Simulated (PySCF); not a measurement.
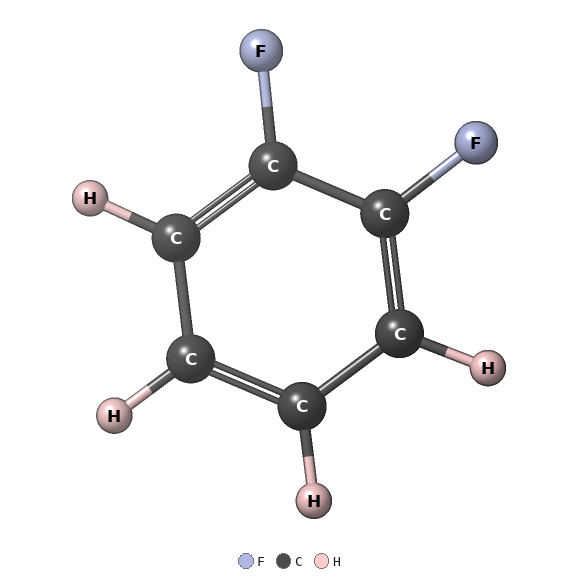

All atoms lie in one plane, which faces the viewer. The computed structure is the end point of a PBE0-D3(BJ)/def2-SVP optimisation. No frequency run is at hand to confirm it as a minimum.

> Which symmetry elements does this geometry have?

It has 1 C2 axis and 2 mirror planes, so the point group is C2v. The group has 4 operations. The geometry is achiral, and symmetry allows a dipole moment.

Time and hardware: the PBE0-D3(BJ)/def2-SVP geometry optimisation behind this (12 atoms in its input) took 52 s of wall time on one thread (processor not recorded).
